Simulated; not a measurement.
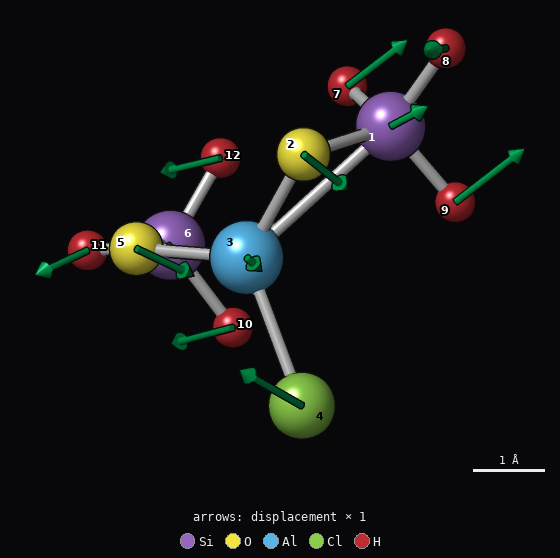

This is a relaxation of AlSi₂H₆O₂Cl (coarse preliminary run). The starting structure is drawn; green arrows show the displacements, at their true length. The two geometries are superimposed by the best rigid fit.

A ball-and-stick model, seen from a free direction.

The start comes from a force field.

Method: RKS PBE-D4/def2-SVP.

Input file:
```yaml
crystal:
  periodic: [false, false, false]
  atoms:
    - {symbol: Si, position_ang: [-1.824900, -0.661800, 0.902200]}
    - {symbol: O, position_ang: [-1.422000, -1.447300, -0.546900]}
    - {symbol: Al, position_ang: [0.367200, -1.221900, -0.721600]}
    - {symbol: Cl, position_ang: [1.842700, -2.656100, 0.251100]}
    - {symbol: O, position_ang: [1.085300, 0.099000, -1.796000]}
    - {symbol: Si, position_ang: [1.426800, 1.444600, -0.736700]}
    - {symbol: H, position_ang: [-1.718900, 0.838000, 0.709900]}
    - {symbol: H, position_ang: [-3.243600, -0.899200, 1.178600]}
    - {symbol: H, position_ang: [-1.057600, -1.047300, 2.077000]}
    - {symbol: H, position_ang: [2.277000, 1.004900, 0.414800]}
    - {symbol: H, position_ang: [2.146700, 2.455300, -1.472900]}
    - {symbol: H, position_ang: [0.198300, 2.036800, -0.225300]}
basis:
  gaussian: {orbitals: def2-SVP}
hamiltonian: {xc: pbe, dispersion: d4}
relax: {f_tol: 0.03, max_steps: 200}
```

Run as
```bash
dft run in.yaml --threads 4 --pin off --events-out ev --progress --plain --max-ram 11315MiB
```

### What did the optimiser do to the structure, and how much energy did it gain?

After 23 accepted moves (26 points after the start) the energy has fallen by 1.317 eV. Largest force component: 2.5 eV/Å at the start, 0.0081 eV/Å at the end. The line search rejected the trial steps at points 13, 18, 22 of the run, counted from 0. The forces were under the threshold at step 11 (counted from 0), but the run went on from there. The largest moves after the best rigid fit, 1.39 Å, are those of Cl4 and H10. By element the largest moves are Cl 1.39 Å, H 1.37 Å, O 1.12 Å, Si 0.70 Å, Al 0.37 Å. Some distances before and after: Si1–Al3 2.785 → 3.346 Å, Al3–Cl4 2.276 → 2.094 Å, Al3–O5 1.848 → 1.692 Å, O2–Al3 1.812 → 1.692 Å. Among the angles between lasting bonds that change: Si1–O2–Al3 105.0° → 171.1°, Al3–O5–Si6 105.9° → 171.4°, O2–Si1–H9 116.2° → 109.8°. The run took 52 s on 4 threads of Arm Neoverse V1, on a shared host.
